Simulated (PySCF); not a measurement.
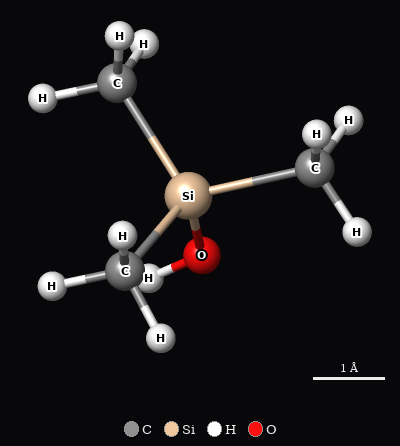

*The structure as given in the input (ball-and-stick view, seen at a tilt).*

Bond lengths as drawn: C–H 1.08 to 1.09 Å, C–Si 1.90 to 1.91 Å, H–O 0.95 Å and O–Si 1.64 Å.

Run report: C3H10OSi, geometry relaxation

The run: geometry relaxation of C3H10OSi. Method and program: PBE0-D3(BJ)/def2-SVP geometry optimisation, gas phase (PySCF 2.14.0).

**Input file**
```
{"job": {"xc": "PBE0", "basis": "def2-SVP", "d3": "d3bj", "grid": 1, "kind": "geom"}, "charge": 0, "multiplicity": 1}
C     -1.501026     1.050306     0.140904
Si    -0.049023    -0.042030     0.688581
C      1.628753     0.767422     0.277338
C     -0.122421    -1.763056    -0.130434
H     -1.548842     1.130564    -0.940247
H     -1.410499     2.053440     0.544829
H     -2.444947     0.641993     0.486706
H      1.695664     1.039225    -0.770745
H      2.459990     0.101188     0.491842
H      1.778123     1.672819     0.858339
H      0.715316    -2.386534     0.170471
H     -0.099729    -1.693049    -1.212536
H     -1.033055    -2.287173     0.143748
O     -0.254557    -0.162118     2.310893
H      0.350218    -0.660283     2.853838
```

The first line tells a small driver script what to run in PySCF; the rest is the geometry in Å.

Run on 1 CPU thread, shared host.

Run as:
```bash
OMP_NUM_THREADS=1 python <driver script> task.json out
```

**Output**
```
step   0  E = -484.55178295  max force = 0.027689
step   1  E = -484.55523888  max force = 0.002493
step   2  E = -484.55536885  max force = 0.002174
step   3  E = -484.55543115  max force = 0.000375
step   4  E = -484.55545670  max force = 0.000387
step   5  E = -484.55547720  max force = 0.000530
step   6  E = -484.55548774  max force = 0.000334
optimisation converged
```

**Trajectory as extended XYZ (Å, eV, eV/Å), 7 frames, from step=0 to step=6**
```
15
Properties=species:S:1:pos:R:3:forces:R:3 step=0 energy=-13185.32561
C    -1.5010    1.0503    0.1409    0.8049  -0.5707   0.1511
Si   -0.0490   -0.0420    0.6886    0.1091   0.1531  -1.4238
C     1.6287    0.7674    0.2773   -0.8316  -0.3810   0.2509
C    -0.1224   -1.7631   -0.1304   -0.0024   0.8442   0.4588
H    -1.5488    1.1306   -0.9403   -0.0033   0.0367  -0.5802
H    -1.4105    2.0534    0.5448    0.1085   0.4978   0.2459
H    -2.4449    0.6420    0.4867   -0.4492  -0.2799   0.2085
H     1.6957    1.0392   -0.7708   -0.0145   0.1062  -0.6013
H     2.4600    0.1012    0.4918    0.3778  -0.3771   0.1233
H     1.7781    1.6728    0.8583    0.0050   0.4579   0.3134
H     0.7153   -2.3865    0.1705    0.4449  -0.2602   0.1808
H    -0.0997   -1.6930   -1.2125    0.0342   0.1053  -0.6068
H    -1.0331   -2.2872    0.1437   -0.4898  -0.2156   0.1686
O    -0.2546   -0.1621    2.3109   -0.3483   0.0722   1.0019
H     0.3502   -0.6603    2.8538    0.2548  -0.1890   0.1090
15
Properties=species:S:1:pos:R:3:forces:R:3 step=1 energy=-13185.41965
C    -1.4356    1.0763    0.1164   -0.0816   0.0195   0.1045
Si   -0.0511   -0.0407    0.6937    0.0137  -0.0159   0.0024
C     1.6185    0.7219    0.2831    0.0601   0.0012  -0.0053
C    -0.1965   -1.7354   -0.1081    0.0557  -0.0507  -0.0243
H    -1.4606    1.1640   -0.9820    0.0482  -0.0316   0.0359
H    -1.3322    2.0907    0.5351    0.0121  -0.0372  -0.0018
H    -2.4099    0.6790    0.4457    0.0275   0.0136  -0.0182
H     1.6922    0.9700   -0.7894   -0.0247  -0.0313   0.0280
H     2.4555    0.0433    0.5193   -0.0329   0.0105   0.0080
H     1.7738    1.6542    0.8510   -0.0319  -0.0262  -0.0128
H     0.6352   -2.3958    0.1918   -0.0293   0.0209  -0.0008
H    -0.1712   -1.6608   -1.2086    0.0062   0.0226   0.0374
H    -1.1373   -2.2368    0.1718    0.0106   0.0513   0.0114
O    -0.2358   -0.1734    2.3617   -0.0562   0.0650  -0.1282
H     0.4155   -0.6977    2.8341    0.0224  -0.0117  -0.0363
15
Properties=species:S:1:pos:R:3:forces:R:3 step=2 energy=-13185.42319
C    -1.4456    1.0872    0.1914   -0.0226   0.0222  -0.1074
Si   -0.0447   -0.0444    0.6823   -0.0394   0.0164   0.1118
C     1.6214    0.7088    0.2547    0.0317   0.0536  -0.0043
C    -0.2023   -1.7221   -0.1451   -0.0196  -0.0499  -0.0155
H    -1.4897    1.2040   -0.9041   -0.0145   0.0177   0.0324
H    -1.3276    2.0879    0.6368    0.0154  -0.0339   0.0030
H    -2.4121    0.6800    0.5292    0.0303  -0.0039  -0.0040
H     1.6913    0.9336   -0.8229   -0.0034  -0.0190   0.0255
H     2.4567    0.0339    0.5059   -0.0272   0.0107  -0.0005
H     1.7720    1.6519    0.8052    0.0002  -0.0185  -0.0195
H     0.6184   -2.3958    0.1535   -0.0205   0.0137  -0.0066
H    -0.1697   -1.6312   -1.2438    0.0033   0.0076   0.0302
H    -1.1529   -2.2093    0.1263    0.0216   0.0182  -0.0090
O    -0.2077   -0.1961    2.3492    0.0574  -0.0432  -0.0261
H     0.4552   -0.7297    2.7961   -0.0129   0.0080  -0.0099
15
Properties=species:S:1:pos:R:3:forces:R:3 step=3 energy=-13185.42489
C    -1.4359    1.0959    0.1931   -0.0002  -0.0048  -0.0193
Si   -0.0447   -0.0464    0.6875   -0.0110   0.0173   0.0007
C     1.6231    0.7037    0.2592   -0.0026   0.0064   0.0026
C    -0.2179   -1.7175   -0.1509    0.0031  -0.0050   0.0077
H    -1.4733    1.2225   -0.9003   -0.0051   0.0124  -0.0022
H    -1.3124    2.0903    0.6491    0.0025  -0.0016   0.0067
H    -2.4048    0.6905    0.5233   -0.0044  -0.0005  -0.0014
H     1.6959    0.9134   -0.8202    0.0043  -0.0059  -0.0026
H     2.4554    0.0310    0.5222    0.0025   0.0009   0.0033
H     1.7710    1.6525    0.7985    0.0060   0.0061  -0.0034
H     0.5940   -2.4012    0.1458   -0.0016  -0.0111  -0.0021
H    -0.1812   -1.6183   -1.2477    0.0011   0.0032  -0.0014
H    -1.1744   -2.1936    0.1158   -0.0025  -0.0005  -0.0040
O    -0.1984   -0.2116    2.3517    0.0146  -0.0187   0.0149
H     0.4660   -0.7518    2.7878   -0.0066   0.0022   0.0004
15
Properties=species:S:1:pos:R:3:forces:R:3 step=4 energy=-13185.42558
C    -1.4157    1.1247    0.2096    0.0028  -0.0199   0.0098
Si   -0.0445   -0.0485    0.6888    0.0118   0.0003  -0.0155
C     1.6352    0.6760    0.2609   -0.0185   0.0000  -0.0009
C    -0.2527   -1.7075   -0.1665    0.0126   0.0145   0.0086
H    -1.4478    1.2739   -0.8808    0.0001   0.0077  -0.0085
H    -1.2786    2.1072    0.6865    0.0005   0.0049   0.0067
H    -2.3911    0.7268    0.5291   -0.0114   0.0048  -0.0027
H     1.7167    0.8647   -0.8216    0.0082   0.0009  -0.0075
H     2.4585   -0.0005    0.5413    0.0049  -0.0053   0.0039
H     1.7897    1.6327    0.7838    0.0081   0.0072   0.0002
H     0.5441   -2.4113    0.1234    0.0009  -0.0123  -0.0016
H    -0.2127   -1.5967   -1.2619   -0.0009  -0.0010  -0.0086
H    -1.2192   -2.1659    0.0943   -0.0086  -0.0027  -0.0013
O    -0.1906   -0.2321    2.3515   -0.0108   0.0053   0.0144
H     0.4708   -0.7838    2.7770    0.0002  -0.0044   0.0029
15
Properties=species:S:1:pos:R:3:forces:R:3 step=5 energy=-13185.42614
C    -1.3921    1.1553    0.2295    0.0017  -0.0102   0.0212
Si   -0.0437   -0.0512    0.6904    0.0094  -0.0012  -0.0273
C     1.6496    0.6434    0.2660   -0.0115  -0.0036  -0.0006
C    -0.2892   -1.6926   -0.1889    0.0117   0.0059   0.0131
H    -1.4149    1.3340   -0.8568    0.0054   0.0013  -0.0056
H    -1.2411    2.1225    0.7331   -0.0024   0.0038   0.0022
H    -2.3766    0.7669    0.5328   -0.0081   0.0042  -0.0028
H     1.7438    0.8102   -0.8192    0.0052   0.0034  -0.0041
H     2.4605   -0.0399    0.5660    0.0007  -0.0040   0.0010
H     1.8153    1.6074    0.7721    0.0047   0.0023   0.0033
H     0.4888   -2.4212    0.0915    0.0007  -0.0077  -0.0019
H    -0.2444   -1.5667   -1.2827   -0.0005   0.0011  -0.0050
H    -1.2675   -2.1307    0.0630   -0.0046  -0.0009  -0.0007
O    -0.1894   -0.2541    2.3511   -0.0130   0.0110   0.0037
H     0.4629   -0.8235    2.7673    0.0008  -0.0054   0.0034
15
Properties=species:S:1:pos:R:3:forces:R:3 step=6 energy=-13185.42642
C    -1.3707    1.1823    0.2315   -0.0056  -0.0086   0.0131
Si   -0.0454   -0.0511    0.6889    0.0172  -0.0099   0.0007
C     1.6622    0.6140    0.2746   -0.0059   0.0010  -0.0076
C    -0.3154   -1.6846   -0.1979    0.0023   0.0059  -0.0046
H    -1.3796    1.3796   -0.8519    0.0069  -0.0024  -0.0005
H    -1.2107    2.1388    0.7527    0.0004  -0.0002   0.0003
H    -2.3645    0.8046    0.5182   -0.0030   0.0040  -0.0036
H     1.7687    0.7715   -0.8110    0.0034   0.0040   0.0000
H     2.4593   -0.0806    0.5859   -0.0041  -0.0043   0.0004
H     1.8408    1.5786    0.7754    0.0004  -0.0017   0.0037
H     0.4499   -2.4283    0.0780    0.0007   0.0011   0.0017
H    -0.2678   -1.5528   -1.2910   -0.0001  -0.0023  -0.0005
H    -1.3013   -2.1082    0.0498   -0.0015   0.0025   0.0007
O    -0.2013   -0.2596    2.3484   -0.0100   0.0148  -0.0049
H     0.4377   -0.8447    2.7638   -0.0010  -0.0040   0.0011
```

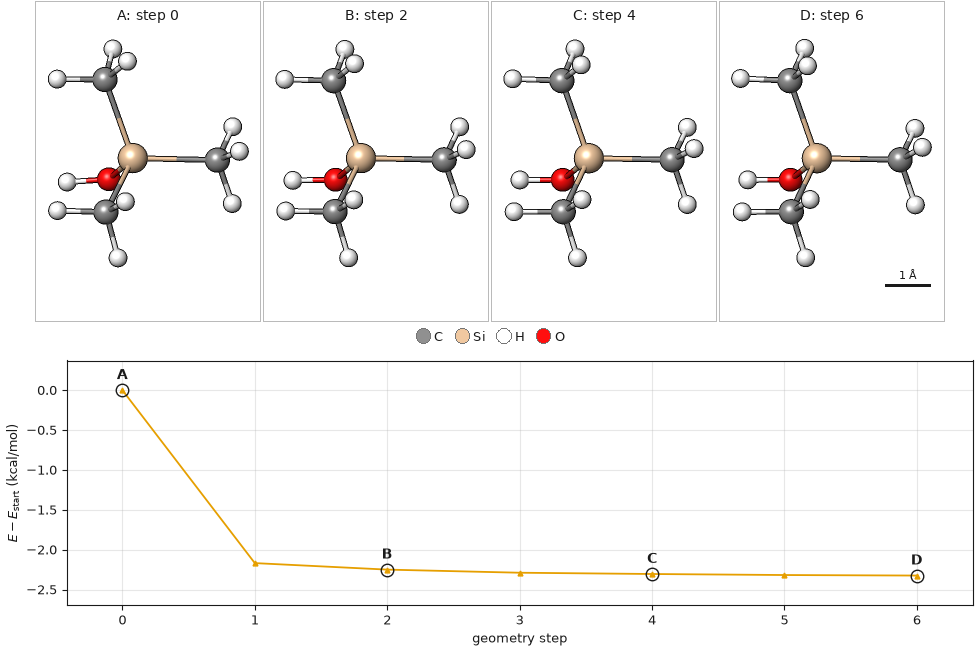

*Frames of the relaxation (ball-and-stick view, seen at a tilt) above the curves, on which the letters mark them (steps are counted from 0).*

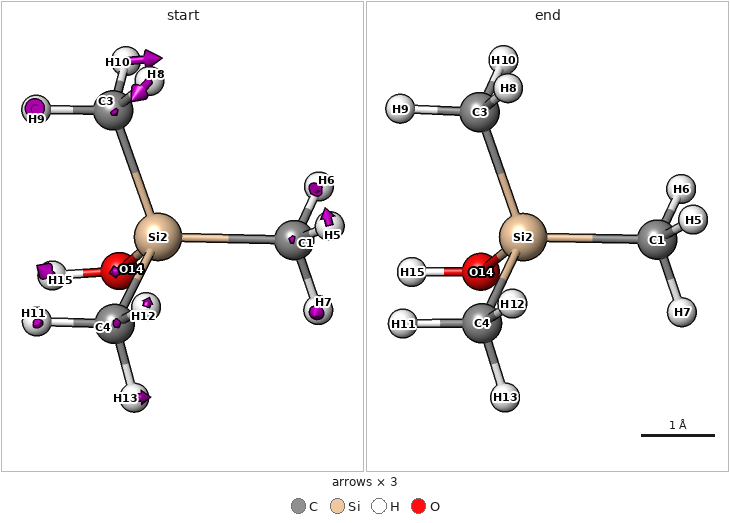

*Before (left) and after (right) the relaxation, at one scale (ball-and-stick view, seen at a tilt). The pink arrows give the displacements, magnified 3 times.*

After 6 geometry steps the energy has fallen by 2.32 kcal/mol. The largest force component goes from 1.4 to 0.017 eV/Å. The largest move after the best rigid fit is that of H10, 0.18 Å. Largest moves by element: H 0.18 Å, O 0.06 Å, C 0.04 Å. Si stays in place. Distances before and after: Si2–O14 1.640 → 1.680 Å, C1–Si2 1.898 → 1.867 Å, Si2–C3 1.908 → 1.879 Å, C3–H8 1.085 → 1.102 Å. Among the angles that change: Si2–O14–H15 121.5° → 116.2°. (Atoms are counted from 1 in the order of the input.)

**Summary**

| quantity | value |
| --- | --- |
| outcome | converged |
| total energy | −484.555488 hartree |
| dipole moment | 1.37 D |
| point group | Cs |
| wall time | 33 s |
| peak memory | 0.56 GiB |

Hardware: one thread of Arm Neoverse V2. The machine was shared with other jobs.
